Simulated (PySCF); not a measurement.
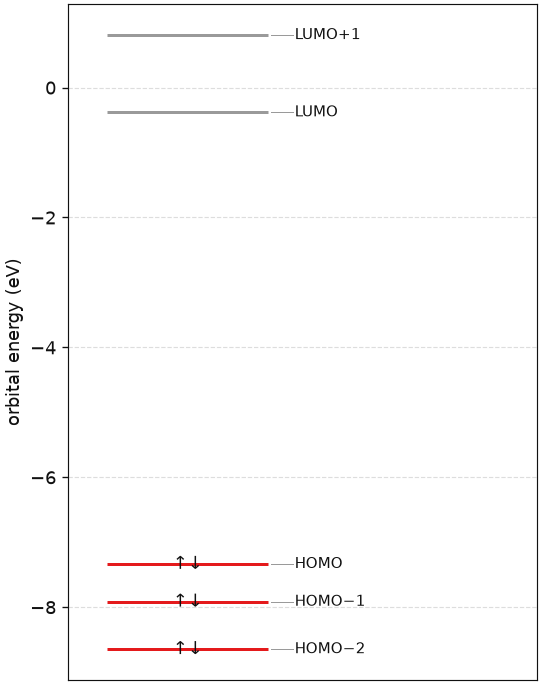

Kohn-Sham orbital energies near the frontier, PBE0/def2-SVPD with PySCF 2.14.0, at a GFN2-xTB geometry (no frequency check), isolated molecule; empty levels in grey, levels within 0.03 eV side by side.

> Which molecule has this level scheme?
A. C₆H₅OP, SMILES O=Cc1ccccp1
B. C₈H₉N, SMILES C#CCCn1cccc1
C. C₄H₇NO, SMILES C=N[C@H]1CCO1

C. HOMO −7.34 eV, LUMO −0.38 eV, separation 6.95 eV.

Known limits of this run: the tight-binding geometry is rougher than a DFT one and adds to the error; one conformer of a flexible molecule; empty levels above zero depend strongly on the basis.

Cost: 3 timed runs behind this (TDDFT PBE0/def2-SVPD; inputs of 13 to 18 atoms) needed 30 to 63 s of wall time each, on one thread of Arm Neoverse N1 or Arm Neoverse V1. The hosts were shared with other jobs, which can slow a run.
